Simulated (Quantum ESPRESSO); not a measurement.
# MgHgSe2 (invented, CuAu-ordered zincblende type): band edges, effective masses and transport, part 5 of 7

How do electrons and holes move in MgHgSe2 (invented, CuAu-ordered zincblende type)? Find the band edges, their curvature and the transport coefficients against doping.

Quantum ESPRESSO 7.5; DFT PBE, scalar-relativistic, plane waves, GBRV ultrasoft pseudopotentials.

So far, gap on the ground-state mesh (eV): step 2 (a first look on a coarse mesh) 0.740; step 3 (relaxing the structure) 0.529. The relaxed cell has a = 4.361, c = 6.046 Å (conventional setting).

**6. Bands along a path**

Eigenvalues along a path through the zone show the dispersion between the points of the mesh.

A path through the symmetry points, for the eye.

bands.in reads:

```
&CONTROL
  verbosity = 'high'
  calculation = 'bands'
  prefix      = 'x'
  outdir      = './tmp'
  pseudo_dir  = './pseudo'
/
&SYSTEM
  nbnd = 27
  ibrav       = 0
  nat         = 4
  ntyp        = 3
  ecutwfc     = 45.0
  ecutrho     = 270.0
  occupations = 'fixed'
/
&ELECTRONS
  diago_full_acc = .true.
  diago_thr_init = 1.0d-9
  conv_thr         = 1.0d-12
  mixing_beta      = 0.7
  electron_maxstep = 100
/
ATOMIC_SPECIES
 Mg     24.3050  Mg.upf
 Hg    200.5920  Hg.upf
 Se     78.9710  Se.upf
CELL_PARAMETERS angstrom
     4.360780812    0.000000000    0.000000000
     0.000000000    4.360780812    0.000000000
     0.000000000    0.000000000    6.046310794
ATOMIC_POSITIONS crystal
 Mg     0.000000000   0.000000000   0.000000000
 Hg     0.500000000   0.500000000   0.500000000
 Se     0.000000000   0.500000000   0.234718201
 Se     0.500000000   0.000000000   0.765281799
K_POINTS crystal
 75
   0.000000000  0.000000000  0.000000000 1
   0.000000000  0.062500000  0.000000000 1
   0.000000000  0.125000000  0.000000000 1
   0.000000000  0.187500000  0.000000000 1
   0.000000000  0.250000000  0.000000000 1
   0.000000000  0.312500000  0.000000000 1
   0.000000000  0.375000000  0.000000000 1
   0.000000000  0.437500000  0.000000000 1
      [... 67 more points cut here ...]
```

On the command line:

```bash
$ OMP_NUM_THREADS=1 mpirun -n 4 pw.x -nk 4 -in bands.in > bands.out
```

Log:

```text
[banner, memory and clock lines left out]
Program PWSCF v.7.5

     Atomic positions and unit cell read from directory:
     ./tmp/x.save/

     Message from routine setup:
     using ibrav=0 with symmetry is DISCOURAGED, use correct ibrav instead

     G-vector sticks info

     bravais-lattice index     =            0
     lattice parameter (alat)  =       8.2407  a.u.
     unit-cell volume          =     775.9176 (a.u.)^3
     number of atoms/cell      =            4
     number of atomic types    =            3
     number of electrons       =        34.00
     number of Kohn-Sham states=           27
     kinetic-energy cutoff     =      45.0000  Ry
     charge density cutoff     =     270.0000  Ry
     Exchange-correlation= SLA  PW   PBE  PBE
                           (   1   4   3   4   0   0   0)

     celldm(1)=   8.240681  celldm(2)=   0.000000  celldm(3)=   0.000000
     celldm(4)=   0.000000  celldm(5)=   0.000000  celldm(6)=   0.000000

     crystal axes: (cart. coord. in units of alat)
               a(1) = (   1.000000   0.000000   0.000000 )
               a(2) = (   0.000000   1.000000   0.000000 )
               a(3) = (   0.000000   0.000000   1.386520 )

     reciprocal axes: (cart. coord. in units 2 pi/alat)
               b(1) = (  1.000000  0.000000  0.000000 )
               b(2) = (  0.000000  1.000000  0.000000 )
               b(3) = (  0.000000  0.000000  0.721230 )

     PseudoPot. # 1 for Mg read from file:
     ./pseudo/Mg.upf
     Pseudo is Ultrasoft, Zval = 10.0
     Using radial grid of  821 points,  7 beta functions with:
                l(1) =   0
                l(2) =   0
                l(3) =   0
                l(4) =   1
                l(5) =   1
                l(6) =   2
                l(7) =   2
     Q(r) pseudized with  8 coefficients,  rinner =    1.200   1.200   1.200
                                                       1.200   1.200

     PseudoPot. # 2 for Hg read from file:
     ./pseudo/Hg.upf
     Pseudo is Ultrasoft + core correction, Zval = 12.0
     Using radial grid of  985 points,  6 beta functions with:
                l(1) =   0
                l(2) =   0
                l(3) =   1
                l(4) =   1
                l(5) =   2
                l(6) =   2
     Q(r) pseudized with  8 coefficients,  rinner =    2.000   2.000   2.000
                                                       2.000   2.000

     PseudoPot. # 3 for Se read from file:
     ./pseudo/Se.upf
     Pseudo is Ultrasoft + core correction, Zval =  6.0
     Using radial grid of  877 points,  6 beta functions with:
                l(1) =   0
                l(2) =   0
                l(3) =   1
                l(4) =   1
                l(5) =   2
                l(6) =   2
     Q(r) pseudized with  8 coefficients,  rinner =    1.300   1.300   1.300
                                                       1.300   1.300

     atomic species   valence    mass     pseudopotential
     Mg               10.00    24.30500     Mg( 1.00)
     Hg               12.00   200.59200     Hg( 1.00)
     Se                6.00    78.97100     Se( 1.00)

      8 Sym. Ops. (no inversion) found

   Cartesian axes

     site n.     atom                  positions (alat units)
         1        Mg     tau(   1) = (   0.0000000   0.0000000   0.0000000  )
         2        Hg     tau(   2) = (   0.5000000   0.5000000   0.6932601  )
         3        Se     tau(   3) = (   0.0000000   0.5000000   0.3254415  )
         4        Se     tau(   4) = (   0.5000000   0.0000000   1.0610787  )

   Crystallographic axes

     site n.     atom                  positions (cryst. coord.)
         1        Mg     tau(   1) = (  0.0000000  0.0000000  0.0000000  )
         2        Hg     tau(   2) = (  0.5000000  0.5000000  0.5000000  )
         3        Se     tau(   3) = (  0.0000000  0.5000000  0.2347182  )
         4        Se     tau(   4) = (  0.5000000  0.0000000  0.7652818  )

     number of k points=    75
                       cart. coord. in units 2pi/alat
        k(    1) = (   0.0000000   0.0000000   0.0000000), wk =   0.0266667
        k(    2) = (   0.0000000   0.0625000   0.0000000), wk =   0.0266667
        k(    3) = (   0.0000000   0.1250000   0.0000000), wk =   0.0266667
        k(    4) = (   0.0000000   0.1875000   0.0000000), wk =   0.0266667
        k(    5) = (   0.0000000   0.2500000   0.0000000), wk =   0.0266667
        k(    6) = (   0.0000000   0.3125000   0.0000000), wk =   0.0266667
        [...]

                       cryst. coord.
        k(    1) = (   0.0000000   0.0000000   0.0000000), wk =   0.0266667
        k(    2) = (   0.0000000   0.0625000   0.0000000), wk =   0.0266667
        k(    3) = (   0.0000000   0.1250000   0.0000000), wk =   0.0266667
        k(    4) = (   0.0000000   0.1875000   0.0000000), wk =   0.0266667
        k(    5) = (   0.0000000   0.2500000   0.0000000), wk =   0.0266667
        k(    6) = (   0.0000000   0.3125000   0.0000000), wk =   0.0266667
        [...]

     Dense  grid:    58203 G-vectors     FFT dimensions: (  45,  45,  60)

     Smooth grid:    31653 G-vectors     FFT dimensions: (  36,  36,  50)

     Dynamical RAM for                 wfc:       1.63 MB

     Dynamical RAM for     wfc (w. buffer):       1.63 MB

     Dynamical RAM for           str. fact:       2.66 MB

     Dynamical RAM for           local pot:       0.00 MB

     Dynamical RAM for          nlocal pot:       4.41 MB

     Dynamical RAM for                qrad:       5.28 MB

     Dynamical RAM for          rho,v,vnew:       5.45 MB

     Dynamical RAM for           G-vectors:       3.57 MB

     Dynamical RAM for          h,s,v(r/c):       0.13 MB

     Dynamical RAM for          <psi|beta>:       0.03 MB

     Dynamical RAM for                 psi:       3.26 MB

     Dynamical RAM for                hpsi:       3.26 MB

     Dynamical RAM for                spsi:       3.26 MB

     Dynamical RAM for      wfcinit/wfcrot:       3.28 MB

     Dynamical RAM for           addusdens:      46.62 MB

     The potential is recalculated from file :
     ./tmp/x.save/charge-density

     Starting wfcs are   22 randomized atomic wfcs +    5 random wfcs

     Band Structure Calculation
     Davidson diagonalization with overlap

     Computing kpt #:     1  of    19 on this pool

     Computing kpt #:     2  of    19 on this pool

     Computing kpt #:     3  of    19 on this pool

     Computing kpt #:     4  of    19 on this pool

     Computing kpt #:     5  of    19 on this pool

     Computing kpt #:     6  of    19 on this pool

     Computing kpt #:     7  of    19 on this pool

     Computing kpt #:     8  of    19 on this pool

     Computing kpt #:     9  of    19 on this pool

     Computing kpt #:    10  of    19 on this pool

     Computing kpt #:    11  of    19 on this pool

     Computing kpt #:    12  of    19 on this pool

     Computing kpt #:    13  of    19 on this pool

     Computing kpt #:    14  of    19 on this pool

     Computing kpt #:    15  of    19 on this pool

     Computing kpt #:    16  of    19 on this pool

     Computing kpt #:    17  of    19 on this pool

     Computing kpt #:    18  of    19 on this pool

     Computing kpt #:    19  of    19 on this pool

     ethr =  1.00E-09,  avg # of iterations = 46.8

     End of band structure calculation

          k = 0.0000 0.0000 0.0000 (  3945 PWs)   bands (ev):

   -70.8963 -37.6728 -37.6620 -37.6620  -8.1456  -7.5144  -1.9316  -1.9316
    -1.7404  -1.6983  -1.4676   0.2230   2.4009   2.4009   3.9677   4.1546
     4.1546   4.6840   7.6515   7.9952  10.3824  10.3824  10.4071  13.1623
    14.1690  14.2260  14.2952

          k = 0.0000 0.0625 0.0000 (  3959 PWs)   bands (ev):

   -70.8963 -37.6728 -37.6620 -37.6620  -8.1350  -7.5150  -1.9342  -1.9307
    -1.7316  -1.6887  -1.4717   0.2230   2.3359   2.4200   3.8314   3.9529
     4.1452   4.9883   7.7131   8.0717  10.3214  10.4050  10.4606  13.1335
    13.8699  14.1314  14.2663

          k = 0.0000 0.1250 0.0000 (  3959 PWs)   bands (ev):

   -70.8963 -37.6728 -37.6621 -37.6620  -8.1042  -7.5174  -1.9390  -1.9280
    -1.7074  -1.6624  -1.4834   0.2209   2.1733   2.4760   3.3608   3.8679
     4.1167   5.4359   7.8459   8.3173  10.2048  10.4709  10.6001  12.9794
    13.4142  13.7531  13.9762

          k = 0.0000 0.1875 0.0000 (  3957 PWs)   bands (ev):

   -70.8963 -37.6727 -37.6621 -37.6620  -8.0553  -7.5234  -1.9406  -1.9240
    -1.6744  -1.6240  -1.5007   0.2105   1.9813   2.5650   2.8997   3.7153
     4.0683   5.8647   7.9994   8.6773  10.1561  10.5744  10.7698  12.7128
    12.9693  13.2703  13.6001

     [... levels at further points cut ...]
          k = 0.5000 0.5000 0.3606 (  3912 PWs)   bands (ev):

   -70.8963 -37.6726 -37.6624 -37.6624  -7.5464  -7.5464  -1.7375  -1.6822
    -1.5941  -1.4389  -1.4389  -0.1347   0.9858   1.8818   2.2675   2.2675
     2.3589   8.0722   9.4324   9.4324  10.5170  10.9021  10.9021  11.5594
    11.8226  14.5356  14.6810

     XML data file, pseudopotentials, collected wavefunctions
```

Run time: 29 s. Hardware: 4 MPI ranks of Intel Xeon Platinum 8488C (Sapphire Rapids), shared host; peak memory 0.11 GiB; 1.9 min of CPU time.

Electronic bands along the path, in eV, zero at the Fermi or highest occupied level of the dense run; v1 is the highest filled band, c1 the lowest empty one:

| point | v4 | v3 | v2 | v1 | c1 | c2 | c3 | c4 |
| --- | --- | --- | --- | --- | --- | --- | --- | --- |
| Γ | -1.75 | -0.19 | 0.00 | 0.00 | 0.53 | 3.50 | 3.84 | 6.23 |
| X | -1.85 | -1.72 | -1.04 | -0.47 | 2.97 | 4.59 | 5.51 | 5.92 |
| M | -1.70 | -1.53 | -1.53 | -1.44 | 2.37 | 3.29 | 3.29 | 5.12 |
| Γ | -1.75 | -0.19 | 0.00 | 0.00 | 0.53 | 3.50 | 3.84 | 6.23 |
| Z | -1.34 | -1.34 | -0.56 | -0.56 | 2.68 | 3.71 | 4.25 | 4.73 |
| R | -1.04 | -0.78 | -0.45 | -0.38 | 1.50 | 3.50 | 6.13 | 6.27 |
| A | -2.27 | -1.89 | -1.89 | -1.80 | 3.92 | 5.28 | 5.28 | 6.36 |
| Z | -1.34 | -1.34 | -0.56 | -0.56 | 2.68 | 3.71 | 4.25 | 4.73 |
| jump to X | -1.85 | -1.72 | -1.04 | -0.47 | 2.97 | 4.59 | 5.51 | 5.92 |
| R | -1.04 | -0.78 | -0.45 | -0.38 | 1.50 | 3.50 | 6.13 | 6.27 |
| jump to M | -1.70 | -1.53 | -1.53 | -1.44 | 2.37 | 3.29 | 3.29 | 5.12 |
| A | -2.27 | -1.89 | -1.89 | -1.80 | 3.92 | 5.28 | 5.28 | 6.36 |

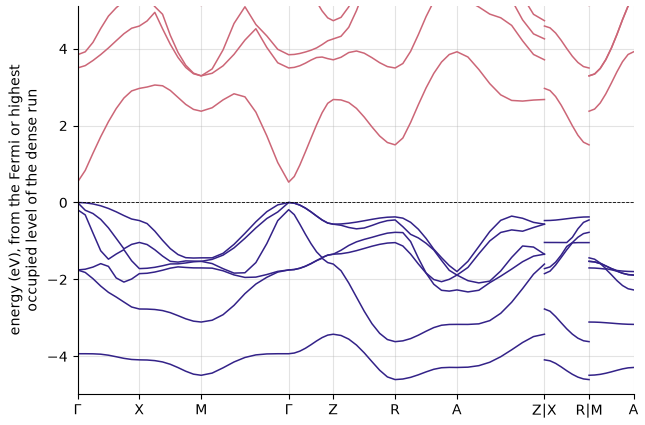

Electronic bands along the path; lines of filled and empty bands in two colours.

On this path the gap is direct, 0.53 eV, with the valence top at Γ and the conduction bottom at Γ.

[end of part 5 of 7]

[Launcher and loader lines and one remark on files are left out of these logs.]

[Logs are printed without paths, hosts, clocks, repeated set-up lines and the standing remarks that a program may print on its own settings, such as how far it seeks lower states.]

[Hosts, paths, dates, database ids (printed as entryN), source tags and the programs' standing remarks are cut or masked in the printed files.]
